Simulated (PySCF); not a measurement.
# C5H14OSi2 (SMILES COC[SiH2][SiH2]C1CC1): what the fields show

Input

```
{"job": {"kind": "nmr", "xc": "PBE0", "basis": "pcSseg-1"}, "charge": 0, "multiplicity": 1}
C      2.425997     0.999273     1.140821
O      1.771283    -0.000172     0.408888
C      1.805176     0.205516    -0.992071
Si     0.868397    -1.298857    -1.707814
Si    -0.974630    -1.640617    -0.350217
C     -1.987699    -0.049012    -0.229982
C     -2.823820     0.244275     0.983697
C     -1.573058     1.020203     0.740492
H      2.331714     0.738731     2.193859
H      1.970461     1.982745     0.964782
H      3.489056     1.055594     0.873443
H      2.844759     0.274151    -1.339025
H      1.322358     1.160792    -1.242456
H      1.819064    -2.418380    -1.736643
H      0.606183    -0.980024    -3.122029
H     -0.646115    -2.059068     1.019115
H     -1.876478    -2.676245    -0.889183
H     -2.397642     0.317154    -1.165758
H     -3.773809     0.740808     0.846826
H     -2.829630    -0.476797     1.787211
H     -0.722983     0.824405     1.376316
H     -1.658996     2.054911     0.438878
```

Launched as:

```sh
OMP_NUM_THREADS=1 python probes_run.py task.json out
```

Geometry: GFN2-xTB.

Method: PBE0/pcSseg-1, SCF density, gas phase, non-relativistic in PySCF 2.14.0.

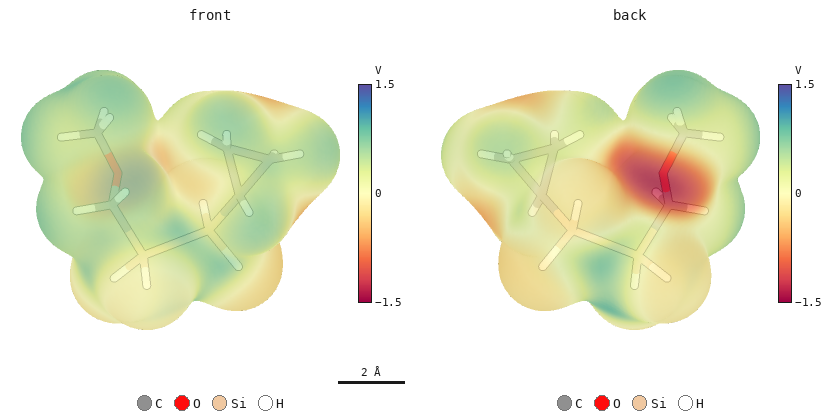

Figure 1. The electrostatic potential painted on the density surface at 0.002 e/bohr³, seen from the front and from behind; the colour scale runs from red (negative) to blue (positive).

Q: Which sites attract a positive test charge, and which a negative one?

A: A positive charge is drawn to the negative regions and a negative charge to the positive ones. The most negative region (about −1.3 V) lies over O2, the most positive (about +0.8 V) over Si4 and Si5. O2 is a likely acceptor of a hydrogen bond.

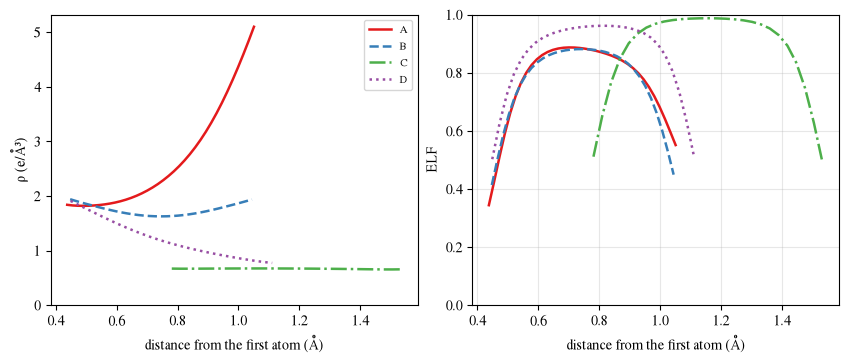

Figure 2. Total electron density and ELF along straight lines between neighbouring atoms. The curves leave out the atomic cores.

Q: Which curve belongs to which contact (C–C, C–O, C–Si and Si–Si)? The first atom named is at distance zero.

A: Curve A: C–O (1.40 Å): ρ is about 2.1 e/Å³ halfway, with its minimum of 1.8 e/Å³ about 0.5 Å from C; the ELF peaks at about 0.90 between the atoms; a shared but strongly polarised pair. Curve B: C–C (1.49 Å): ρ at the midpoint is about 1.6 e/Å³; the ELF peaks at about 0.90 between the atoms (a covalent bond). Curve C: Si–Si (2.31 Å): ρ is about 0.67 e/Å³ halfway; the ELF peaks at about 1 between the atoms, as expected for a shared electron pair. Curve D: C–Si (1.89 Å): the density is about 0.92 e/Å³ at the midpoint; the ELF peaks at about 0.95 between the atoms: a covalent bond.

Time and hardware: the PBE0/pcSseg-1 NMR shielding run behind this (22 atoms in its input) took 1.8 min on one thread of Arm Neoverse N1, with a peak memory of 0.96 GiB. The host was shared with other jobs.
